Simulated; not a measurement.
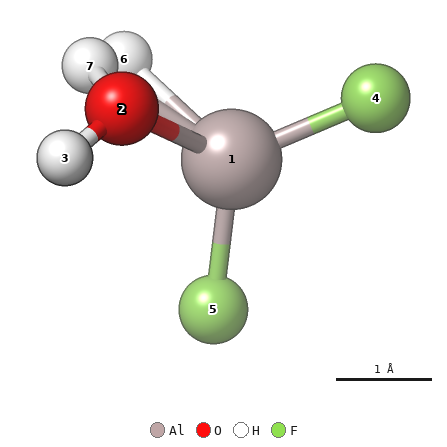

**Figure 1.** The starting structure (ball-and-stick view, seen at a tilt; atoms are numbered from 1 in the order of the input). Sticks mark near contacts. Bond lengths as drawn: Al–F 1.65 Å, Al–H 1.75 to 1.80 Å, Al–O 1.81 Å and H–O 0.97 to 1.25 Å.

**Run report: AlH3OF2, molecular dynamics (part 1 of 3)**

System: AlH3OF2.
Method: RKS CAM-B3LYP-D4/def2-SVP.

It belongs to a series of runs on one base structure; here: dynamics from the highest image of the converged band. Figures and captions count atoms from 1; the log counts them from 0 in places.

## Input
```yaml
crystal:
  periodic: [false, false, false]
  atoms:
    - { symbol: Al, position_ang: [0.011198, 0.276906, 0.029016] }
    - { symbol: O, position_ang: [-0.055638, 0.007413, 1.81603] }
    - { symbol: H, position_ang: [-0.742957, -0.40174, 2.358314] }
    - { symbol: F, position_ang: [1.421848, -0.140066, -0.717541] }
    - { symbol: F, position_ang: [-1.426636, -0.004687, -0.736642] }
    - { symbol: H, position_ang: [0.077155, 1.879516, 0.727428] }
    - { symbol: H, position_ang: [-0.04647, 1.229961, 1.549296] }
basis:
  gaussian: { orbitals: def2-SVP }
hamiltonian:
  xc: cam_b3lyp
  dispersion: d4
md:
  timestep: 0.5
  n_steps: 200
  ensemble: nve
  temperature: 100.0
  initial_velocities: maxwell_boltzmann
  seed: 9094
```

Hardware: 2 threads of Arm Neoverse V1, 24 GiB of memory available, shared host.

Launch command:
```bash
dft run input.yaml --threads 2 --pin off --max-ram 3072MiB --backend cpu --events-out ev --progress --plain --runs-dir out
```

## Output
```
Engine: dft, aarch64-unknown-linux-gnu
Functional definition: CAM-B3LYP
  parameter alpha = 0.19
  parameter beta = 0.46
  parameter omega = 0.33/bohr
  parameter ac = 0.81
  exchange = (1 - alpha - beta)*b88_x + beta*b88_x_sr(omega) + alpha*exact_x + beta*exact_x_lr(omega)
  correlation = (1 - ac)*vwn5_c + ac*lyp_c
745 factors; integrals over basis functions are off by at most 3.7e-4 eV
235 factors; integrals over basis functions are off by at most 1.0e-6 eV
mean field evaluation 1: about -14114.4382 eV, gradient 6.2e1 eV
mean field evaluation 2: about -14110.2762 eV, gradient 8.2e1 eV
mean field evaluation 4: about -14120.7099 eV, gradient 1.4e0 eV
mean field evaluation 8: about -14120.7259 eV, gradient 7.3e-3 eV
mean field -14120.72589276 eV, -518.9271051873 hartree, gradient 1.9e-5 eV, S^2 0.000000; 0 other end points of the search recorded, 0 dependent functions left out
the calculation of the forces begins
reference -14120.72600505 eV, -518.9271093136 hartree; 21, 21 occupied and 54, 54 virtual orbitals, 745 factors
md step     0: t =     0.00 fs  T =   100.0 K  F+E_penalty+E_count = -14120.80195467 eV  E_kin = 0.064630 eV  conserved = -14120.73732467 eV  (24 SCF iters)
these checks for a lower state are left out or cut short: starts, cluster_reference, orbital_swaps, neighbouring_geometries, increment
745 factors; integrals over basis functions are off by at most 3.7e-4 eV
235 factors; integrals over basis functions are off by at most 1.0e-6 eV
mean field evaluation 16: about -14120.7119 eV, gradient 9.2e-4 eV
mean field -14120.72465528 eV, -518.9270597108 hartree, gradient 3.8e-6 eV, S^2 0.000000; 0 other end points of the search recorded, 0 dependent functions left out
the calculation of the forces begins
reference -14120.72476761 eV, -518.9270638386 hartree; 21, 21 occupied and 54, 54 virtual orbitals, 745 factors
md step     1: t =     0.50 fs  T =    98.1 K  F+E_penalty+E_count = -14120.80071196 eV  E_kin = 0.063409 eV  conserved = -14120.73730324 eV  (29 SCF iters)
[... from here on the SCF iterations and repeated set-up lines of each step are left out, up to the last step ...]
md step     2: t =     1.00 fs  T =    92.8 K  F+E_penalty+E_count = -14120.79724032 eV  E_kin = 0.059986 eV  conserved = -14120.73725462 eV  (29 SCF iters)
md step     3: t =     1.50 fs  T =    85.2 K  F+E_penalty+E_count = -14120.79228228 eV  E_kin = 0.055087 eV  conserved = -14120.73719552 eV  (29 SCF iters)
md step     4: t =     2.00 fs  T =    76.7 K  F+E_penalty+E_count = -14120.78674636 eV  E_kin = 0.049601 eV  conserved = -14120.73714573 eV  (23 SCF iters)
md step     5: t =     2.50 fs  T =    68.5 K  F+E_penalty+E_count = -14120.78140269 eV  E_kin = 0.044285 eV  conserved = -14120.73711749 eV  (23 SCF iters)
md step     6: t =     3.00 fs  T =    61.2 K  F+E_penalty+E_count = -14120.77669176 eV  E_kin = 0.039581 eV  conserved = -14120.73711036 eV  (22 SCF iters)
md step     7: t =     3.50 fs  T =    55.1 K  F+E_penalty+E_count = -14120.77273452 eV  E_kin = 0.035622 eV  conserved = -14120.73711213 eV  (23 SCF iters)
md step     8: t =     4.00 fs  T =    50.1 K  F+E_penalty+E_count = -14120.76951361 eV  E_kin = 0.032405 eV  conserved = -14120.73710851 eV  (23 SCF iters)
md step     9: t =     4.50 fs  T =    46.4 K  F+E_penalty+E_count = -14120.76709069 eV  E_kin = 0.029999 eV  conserved = -14120.73709184 eV  (23 SCF iters)
md step    10: t =     5.00 fs  T =    44.3 K  F+E_penalty+E_count = -14120.76572650 eV  E_kin = 0.028662 eV  conserved = -14120.73706448 eV  (23 SCF iters)
md step    11: t =     5.50 fs  T =    44.6 K  F+E_penalty+E_count = -14120.76584676 eV  E_kin = 0.028810 eV  conserved = -14120.73703644 eV  (23 SCF iters)
md step    12: t =     6.00 fs  T =    47.8 K  F+E_penalty+E_count = -14120.76788879 eV  E_kin = 0.030869 eV  conserved = -14120.73701957 eV  (23 SCF iters)
md step    13: t =     6.50 fs  T =    54.3 K  F+E_penalty+E_count = -14120.77211701 eV  E_kin = 0.035095 eV  conserved = -14120.73702189 eV  (23 SCF iters)
md step    14: t =     7.00 fs  T =    64.1 K  F+E_penalty+E_count = -14120.77849733 eV  E_kin = 0.041453 eV  conserved = -14120.73704398 eV  (23 SCF iters)
md step    15: t =     7.50 fs  T =    76.8 K  F+E_penalty+E_count = -14120.78668891 eV  E_kin = 0.049611 eV  conserved = -14120.73707829 eV  (24 SCF iters)
md step    16: t =     8.00 fs  T =    91.4 K  F+E_penalty+E_count = -14120.79616478 eV  E_kin = 0.059053 eV  conserved = -14120.73711140 eV  (28 SCF iters)
md step    17: t =     8.50 fs  T =   107.2 K  F+E_penalty+E_count = -14120.80642403 eV  E_kin = 0.069295 eV  conserved = -14120.73712909 eV  (29 SCF iters)
md step    18: t =     9.00 fs  T =   123.9 K  F+E_penalty+E_count = -14120.81721508 eV  E_kin = 0.080092 eV  conserved = -14120.73712293 eV  (28 SCF iters)
md step    19: t =     9.50 fs  T =   141.7 K  F+E_penalty+E_count = -14120.82866755 eV  E_kin = 0.091572 eV  conserved = -14120.73709604 eV  (25 SCF iters)
md step    20: t =    10.00 fs  T =   161.2 K  F+E_penalty+E_count = -14120.84124840 eV  E_kin = 0.104185 eV  conserved = -14120.73706332 eV  (28 SCF iters)
md step    21: t =    10.50 fs  T =   183.3 K  F+E_penalty+E_count = -14120.85553330 eV  E_kin = 0.118486 eV  conserved = -14120.73704749 eV  (29 SCF iters)
md step    22: t =    11.00 fs  T =   208.6 K  F+E_penalty+E_count = -14120.87187208 eV  E_kin = 0.134803 eV  conserved = -14120.73706894 eV  (28 SCF iters)
md step    23: t =    11.50 fs  T =   236.7 K  F+E_penalty+E_count = -14120.89009474 eV  E_kin = 0.152957 eV  conserved = -14120.73713761 eV  (28 SCF iters)
md step    24: t =    12.00 fs  T =   266.3 K  F+E_penalty+E_count = -14120.90938300 eV  E_kin = 0.172133 eV  conserved = -14120.73724968 eV  (28 SCF iters)
md step    25: t =    12.50 fs  T =   295.5 K  F+E_penalty+E_count = -14120.92836078 eV  E_kin = 0.190974 eV  conserved = -14120.73738673 eV  (29 SCF iters)
md step    26: t =    13.00 fs  T =   321.7 K  F+E_penalty+E_count = -14120.94541000 eV  E_kin = 0.207897 eV  conserved = -14120.73751311 eV  (28 SCF iters)
md step    27: t =    13.50 fs  T =   343.0 K  F+E_penalty+E_count = -14120.95923148 eV  E_kin = 0.221657 eV  conserved = -14120.73757409 eV  (28 SCF iters)
md step    28: t =    14.00 fs  T =   359.2 K  F+E_penalty+E_count = -14120.96964732 eV  E_kin = 0.232140 eV  conserved = -14120.73750759 eV  (28 SCF iters)
md step    29: t =    14.50 fs  T =   373.1 K  F+E_penalty+E_count = -14120.97841971 eV  E_kin = 0.241131 eV  conserved = -14120.73728901 eV  (28 SCF iters)
md step    30: t =    15.00 fs  T =   390.6 K  F+E_penalty+E_count = -14120.98943056 eV  E_kin = 0.252438 eV  conserved = -14120.73699240 eV  (28 SCF iters)
md step    31: t =    15.50 fs  T =   418.7 K  F+E_penalty+E_count = -14121.00741713 eV  E_kin = 0.270620 eV  conserved = -14120.73679724 eV  (28 SCF iters)
md step    32: t =    16.00 fs  T =   461.7 K  F+E_penalty+E_count = -14121.03529725 eV  E_kin = 0.298420 eV  conserved = -14120.73687770 eV  (28 SCF iters)
md step    33: t =    16.50 fs  T =   517.5 K  F+E_penalty+E_count = -14121.07172256 eV  E_kin = 0.334478 eV  conserved = -14120.73724439 eV  (29 SCF iters)
md step    34: t =    17.00 fs  T =   577.7 K  F+E_penalty+E_count = -14121.11105529 eV  E_kin = 0.373346 eV  conserved = -14120.73770933 eV  (29 SCF iters)
md step    35: t =    17.50 fs  T =   631.5 K  F+E_penalty+E_count = -14121.14618929 eV  E_kin = 0.408160 eV  conserved = -14120.73802939 eV  (29 SCF iters, 3 dispersion substeps)
md step    36: t =    18.00 fs  T =   671.7 K  F+E_penalty+E_count = -14121.17217981 eV  E_kin = 0.434104 eV  conserved = -14120.73807539 eV  (29 SCF iters, 3 dispersion substeps)
md step    37: t =    18.50 fs  T =   696.8 K  F+E_penalty+E_count = -14121.18824027 eV  E_kin = 0.450360 eV  conserved = -14120.73787983 eV  (25 SCF iters, 3 dispersion substeps)
md step    38: t =    19.00 fs  T =   711.4 K  F+E_penalty+E_count = -14121.19733988 eV  E_kin = 0.459770 eV  conserved = -14120.73756967 eV  (29 SCF iters, 3 dispersion substeps)
md step    39: t =    19.50 fs  T =   722.6 K  F+E_penalty+E_count = -14121.20430820 eV  E_kin = 0.467030 eV  conserved = -14120.73727811 eV  (29 SCF iters, 3 dispersion substeps)
md step    40: t =    20.00 fs  T =   737.5 K  F+E_penalty+E_count = -14121.21375492 eV  E_kin = 0.476659 eV  conserved = -14120.73709555 eV  (29 SCF iters, 3 dispersion substeps)
md step    41: t =    20.50 fs  T =   760.5 K  F+E_penalty+E_count = -14121.22859701 eV  E_kin = 0.491534 eV  conserved = -14120.73706308 eV  (28 SCF iters, 3 dispersion substeps)
md step    42: t =    21.00 fs  T =   792.5 K  F+E_penalty+E_count = -14121.24935234 eV  E_kin = 0.512166 eV  conserved = -14120.73718584 eV  (28 SCF iters, 3 dispersion substeps)
md step    43: t =    21.50 fs  T =   830.3 K  F+E_penalty+E_count = -14121.27404199 eV  E_kin = 0.536601 eV  conserved = -14120.73744120 eV  (29 SCF iters, 3 dispersion substeps)
md step    44: t =    22.00 fs  T =   867.7 K  F+E_penalty+E_count = -14121.29859273 eV  E_kin = 0.560823 eV  conserved = -14120.73776989 eV  (29 SCF iters, 3 dispersion substeps)
md step    45: t =    22.50 fs  T =   897.1 K  F+E_penalty+E_count = -14121.31785423 eV  E_kin = 0.579795 eV  conserved = -14120.73805954 eV  (29 SCF iters, 3 dispersion substeps)
md step    46: t =    23.00 fs  T =   911.8 K  F+E_penalty+E_count = -14121.32742857 eV  E_kin = 0.589279 eV  conserved = -14120.73814993 eV  (28 SCF iters, 3 dispersion substeps)
md step    47: t =    23.50 fs  T =   910.1 K  F+E_penalty+E_count = -14121.32611688 eV  E_kin = 0.588209 eV  conserved = -14120.73790823 eV  (29 SCF iters, 3 dispersion substeps)
md step    48: t =    24.00 fs  T =   898.1 K  F+E_penalty+E_count = -14121.31778611 eV  E_kin = 0.580417 eV  conserved = -14120.73736940 eV  (29 SCF iters, 3 dispersion substeps)
md step    49: t =    24.50 fs  T =   887.8 K  F+E_penalty+E_count = -14121.31062580 eV  E_kin = 0.573806 eV  conserved = -14120.73681992 eV  (29 SCF iters, 3 dispersion substeps)
md step    50: t =    25.00 fs  T =   891.5 K  F+E_penalty+E_count = -14121.31278853 eV  E_kin = 0.576145 eV  conserved = -14120.73664330 eV  (29 SCF iters, 3 dispersion substeps)
md step    51: t =    25.50 fs  T =   912.7 K  F+E_penalty+E_count = -14121.32682533 eV  E_kin = 0.589846 eV  conserved = -14120.73697892 eV  (28 SCF iters, 3 dispersion substeps)
md step    52: t =    26.00 fs  T =   944.1 K  F+E_penalty+E_count = -14121.34772349 eV  E_kin = 0.610151 eV  conserved = -14120.73757209 eV  (29 SCF iters, 3 dispersion substeps)
md step    53: t =    26.50 fs  T =   972.6 K  F+E_penalty+E_count = -14121.36659090 eV  E_kin = 0.628574 eV  conserved = -14120.73801640 eV  (29 SCF iters, 3 dispersion substeps)
md step    54: t =    27.00 fs  T =   988.0 K  F+E_penalty+E_count = -14121.37662671 eV  E_kin = 0.638538 eV  conserved = -14120.73808876 eV  (28 SCF iters, 3 dispersion substeps)
md step    55: t =    27.50 fs  T =   988.3 K  F+E_penalty+E_count = -14121.37658175 eV  E_kin = 0.638742 eV  conserved = -14120.73783963 eV  (25 SCF iters, 3 dispersion substeps)
md step    56: t =    28.00 fs  T =   979.0 K  F+E_penalty+E_count = -14121.37019417 eV  E_kin = 0.632732 eV  conserved = -14120.73746258 eV  (29 SCF iters, 3 dispersion substeps)
md step    57: t =    28.50 fs  T =   968.9 K  F+E_penalty+E_count = -14121.36333364 eV  E_kin = 0.626192 eV  conserved = -14120.73714124 eV  (29 SCF iters, 3 dispersion substeps)
md step    58: t =    29.00 fs  T =   965.7 K  F+E_penalty+E_count = -14121.36112559 eV  E_kin = 0.624144 eV  conserved = -14120.73698205 eV  (28 SCF iters, 3 dispersion substeps)
md step    59: t =    29.50 fs  T =   973.5 K  F+E_penalty+E_count = -14121.36619143 eV  E_kin = 0.629175 eV  conserved = -14120.73701618 eV  (28 SCF iters, 3 dispersion substeps)
md step    60: t =    30.00 fs  T =   991.5 K  F+E_penalty+E_count = -14121.37805884 eV  E_kin = 0.640831 eV  conserved = -14120.73722772 eV  (29 SCF iters, 3 dispersion substeps)
md step    61: t =    30.50 fs  T =  1014.7 K  F+E_penalty+E_count = -14121.39339524 eV  E_kin = 0.655831 eV  conserved = -14120.73756463 eV  (28 SCF iters, 3 dispersion substeps)
md step    62: t =    31.00 fs  T =  1035.1 K  F+E_penalty+E_count = -14121.40689942 eV  E_kin = 0.668973 eV  conserved = -14120.73792646 eV  (28 SCF iters, 3 dispersion substeps)
md step    63: t =    31.50 fs  T =  1044.1 K  F+E_penalty+E_count = -14121.41297962 eV  E_kin = 0.674824 eV  conserved = -14120.73815544 eV  (29 SCF iters, 3 dispersion substeps)
md step    64: t =    32.00 fs  T =  1036.9 K  F+E_penalty+E_count = -14121.40825683 eV  E_kin = 0.670180 eV  conserved = -14120.73807722 eV  (29 SCF iters, 3 dispersion substeps)
md step    65: t =    32.50 fs  T =  1015.8 K  F+E_penalty+E_count = -14121.39414002 eV  E_kin = 0.656509 eV  conserved = -14120.73763144 eV  (29 SCF iters, 3 dispersion substeps)
md step    66: t =    33.00 fs  T =   991.0 K  F+E_penalty+E_count = -14121.37751834 eV  E_kin = 0.640503 eV  conserved = -14120.73701529 eV  (29 SCF iters, 3 dispersion substeps)
md step    67: t =    33.50 fs  T =   976.3 K  F+E_penalty+E_count = -14121.36763227 eV  E_kin = 0.630995 eV  conserved = -14120.73663693 eV  (28 SCF iters, 3 dispersion substeps)
md step    68: t =    34.00 fs  T =   979.8 K  F+E_penalty+E_count = -14121.37006036 eV  E_kin = 0.633273 eV  conserved = -14120.73678786 eV  (28 SCF iters, 3 dispersion substeps)
md step    69: t =    34.50 fs  T =   998.3 K  F+E_penalty+E_count = -14121.38257152 eV  E_kin = 0.645230 eV  conserved = -14120.73734195 eV  (29 SCF iters, 3 dispersion substeps)
md step    70: t =    35.00 fs  T =  1019.8 K  F+E_penalty+E_count = -14121.39695165 eV  E_kin = 0.659072 eV  conserved = -14120.73787948 eV  (29 SCF iters, 3 dispersion substeps)
md step    71: t =    35.50 fs  T =  1032.0 K  F+E_penalty+E_count = -14121.40508986 eV  E_kin = 0.667010 eV  conserved = -14120.73808009 eV  (29 SCF iters, 3 dispersion substeps)
md step    72: t =    36.00 fs  T =  1030.3 K  F+E_penalty+E_count = -14121.40380610 eV  E_kin = 0.665880 eV  conserved = -14120.73792619 eV  (29 SCF iters, 3 dispersion substeps)
md step    73: t =    36.50 fs  T =  1017.7 K  F+E_penalty+E_count = -14121.39531655 eV  E_kin = 0.657713 eV  conserved = -14120.73760375 eV  (26 SCF iters, 3 dispersion substeps)
md step    74: t =    37.00 fs  T =  1001.5 K  F+E_penalty+E_count = -14121.38457201 eV  E_kin = 0.647264 eV  conserved = -14120.73730806 eV  (29 SCF iters, 3 dispersion substeps)
md step    75: t =    37.50 fs  T =   988.9 K  F+E_penalty+E_count = -14121.37625267 eV  E_kin = 0.639108 eV  conserved = -14120.73714509 eV  (29 SCF iters, 3 dispersion substeps)
md step    76: t =    38.00 fs  T =   983.9 K  F+E_penalty+E_count = -14121.37300779 eV  E_kin = 0.635870 eV  conserved = -14120.73713813 eV  (28 SCF iters, 3 dispersion substeps)
md step    77: t =    38.50 fs  T =   986.7 K  F+E_penalty+E_count = -14121.37496665 eV  E_kin = 0.637693 eV  conserved = -14120.73727392 eV  (29 SCF iters, 3 dispersion substeps)
md step    78: t =    39.00 fs  T =   994.0 K  F+E_penalty+E_count = -14121.37992102 eV  E_kin = 0.642399 eV  conserved = -14120.73752240 eV  (29 SCF iters, 3 dispersion substeps)
md step    79: t =    39.50 fs  T =   999.6 K  F+E_penalty+E_count = -14121.38386907 eV  E_kin = 0.646046 eV  conserved = -14120.73782258 eV  (29 SCF iters, 3 dispersion substeps)
md step    80: t =    40.00 fs  T =   996.5 K  F+E_penalty+E_count = -14121.38210199 eV  E_kin = 0.644046 eV  conserved = -14120.73805580 eV  (29 SCF iters, 3 dispersion substeps)
md step    81: t =    40.50 fs  T =   979.5 K  F+E_penalty+E_count = -14121.37113591 eV  E_kin = 0.633075 eV  conserved = -14120.73806138 eV  (29 SCF iters, 3 dispersion substeps)
md step    82: t =    41.00 fs  T =   949.1 K  F+E_penalty+E_count = -14121.35114623 eV  E_kin = 0.613411 eV  conserved = -14120.73773484 eV  (29 SCF iters, 3 dispersion substeps)
md step    83: t =    41.50 fs  T =   913.2 K  F+E_penalty+E_count = -14121.32735980 eV  E_kin = 0.590182 eV  conserved = -14120.73717821 eV  (29 SCF iters, 3 dispersion substeps)
md step    84: t =    42.00 fs  T =   884.4 K  F+E_penalty+E_count = -14121.30829827 eV  E_kin = 0.571568 eV  conserved = -14120.73672999 eV  (29 SCF iters, 3 dispersion substeps)
md step    85: t =    42.50 fs  T =   872.6 K  F+E_penalty+E_count = -14121.30068095 eV  E_kin = 0.563956 eV  conserved = -14120.73672501 eV  (29 SCF iters, 3 dispersion substeps)
md step    86: t =    43.00 fs  T =   877.9 K  F+E_penalty+E_count = -14121.30458007 eV  E_kin = 0.567418 eV  conserved = -14120.73716181 eV  (29 SCF iters, 3 dispersion substeps)
md step    87: t =    43.50 fs  T =   890.9 K  F+E_penalty+E_count = -14121.31345390 eV  E_kin = 0.575760 eV  conserved = -14120.73769355 eV  (29 SCF iters, 3 dispersion substeps)
md step    88: t =    44.00 fs  T =   899.3 K  F+E_penalty+E_count = -14121.31917793 eV  E_kin = 0.581213 eV  conserved = -14120.73796464 eV  (29 SCF iters, 3 dispersion substeps)
md step    89: t =    44.50 fs  T =   896.6 K  F+E_penalty+E_count = -14121.31735226 eV  E_kin = 0.579466 eV  conserved = -14120.73788594 eV  (29 SCF iters, 3 dispersion substeps)
md step    90: t =    45.00 fs  T =   883.9 K  F+E_penalty+E_count = -14121.30884950 eV  E_kin = 0.571244 eV  conserved = -14120.73760552 eV  (29 SCF iters, 3 dispersion substeps)
md step    91: t =    45.50 fs  T =   867.2 K  F+E_penalty+E_count = -14121.29778648 eV  E_kin = 0.560465 eV  conserved = -14120.73732148 eV  (25 SCF iters, 3 dispersion substeps)
md step    92: t =    46.00 fs  T =   853.2 K  F+E_penalty+E_count = -14121.28854456 eV  E_kin = 0.551391 eV  conserved = -14120.73715366 eV  (29 SCF iters, 3 dispersion substeps)
md step    93: t =    46.50 fs  T =   845.9 K  F+E_penalty+E_count = -14121.28381769 eV  E_kin = 0.546685 eV  conserved = -14120.73713307 eV  (29 SCF iters, 3 dispersion substeps)
md step    94: t =    47.00 fs  T =   846.0 K  F+E_penalty+E_count = -14121.28399366 eV  E_kin = 0.546747 eV  conserved = -14120.73724698 eV  (29 SCF iters, 3 dispersion substeps)
md step    95: t =    47.50 fs  T =   850.7 K  F+E_penalty+E_count = -14121.28729084 eV  E_kin = 0.549822 eV  conserved = -14120.73746873 eV  (29 SCF iters, 3 dispersion substeps)
md step    96: t =    48.00 fs  T =   854.8 K  F+E_penalty+E_count = -14121.29023009 eV  E_kin = 0.552485 eV  conserved = -14120.73774522 eV  (28 SCF iters, 3 dispersion substeps)
md step    97: t =    48.50 fs  T =   851.9 K  F+E_penalty+E_count = -14121.28857091 eV  E_kin = 0.550600 eV  conserved = -14120.73797126 eV  (28 SCF iters, 3 dispersion substeps)
md step    98: t =    49.00 fs  T =   837.1 K  F+E_penalty+E_count = -14121.27903083 eV  E_kin = 0.541035 eV  conserved = -14120.73799598 eV  (29 SCF iters, 3 dispersion substeps)
md step    99: t =    49.50 fs  T =   810.6 K  F+E_penalty+E_count = -14121.26157005 eV  E_kin = 0.523860 eV  conserved = -14120.73771001 eV  (29 SCF iters, 3 dispersion substeps)
md step   100: t =    50.00 fs  T =   779.3 K  F+E_penalty+E_count = -14121.24085441 eV  E_kin = 0.503660 eV  conserved = -14120.73719487 eV  (29 SCF iters, 3 dispersion substeps)
md step   101: t =    50.50 fs  T =   755.1 K  F+E_penalty+E_count = -14121.22480984 eV  E_kin = 0.488043 eV  conserved = -14120.73676700 eV  (29 SCF iters, 3 dispersion substeps)
md step   102: t =    51.00 fs  T =   747.5 K  F+E_penalty+E_count = -14121.21983826 eV  E_kin = 0.483077 eV  conserved = -14120.73676126 eV  (29 SCF iters, 3 dispersion substeps)
md step   103: t =    51.50 fs  T =   756.3 K  F+E_penalty+E_count = -14121.22598699 eV  E_kin = 0.488794 eV  conserved = -14120.73719267 eV  (29 SCF iters, 3 dispersion substeps)
md step   104: t =    52.00 fs  T =   772.2 K  F+E_penalty+E_count = -14121.23679249 eV  E_kin = 0.499075 eV  conserved = -14120.73771750 eV  (28 SCF iters, 3 dispersion substeps)
```

Timing: the CAM-B3LYP-D4/def2-SVP dynamics run behind this (7 atoms in its input) needed 4.5 min on 2 threads of Arm Neoverse V1. The machine was shared, and the program was a development build.
